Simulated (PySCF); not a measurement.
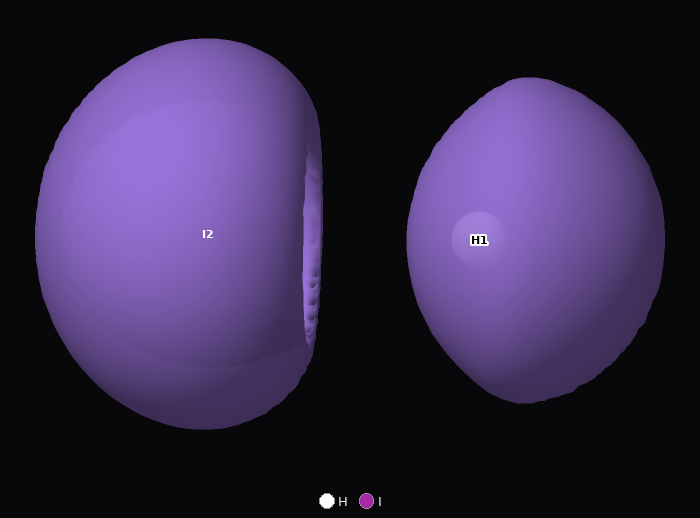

The picture shows: HI (charge −1, doublet). Isosurface of the electron localisation function at 0.75 (purple), seen from one side. Only the valence region is drawn (cores and ρ < 0.01 e/Å³ removed).

Core potentials replace the inner electrons of I.

Computed with PBE0/aug-cc-pVDZ(-PP), non-relativistic Hamiltonian with scalar-relativistic core potentials where named, at a bond length of 2.336 Å in PySCF.

```xyz
2

H     0.0000    0.0000   -2.3176
I     0.0000    0.0000    0.0184
```

### Where are the electrons localised?

At this value the surface marks out one region around a hydrogen nucleus and one region wrapped around I (its valence shell).

Values along some short contacts:
I–H (2.34 Å): the ELF climbs to about 1 towards the hydrogen, as it does in any bond to H.
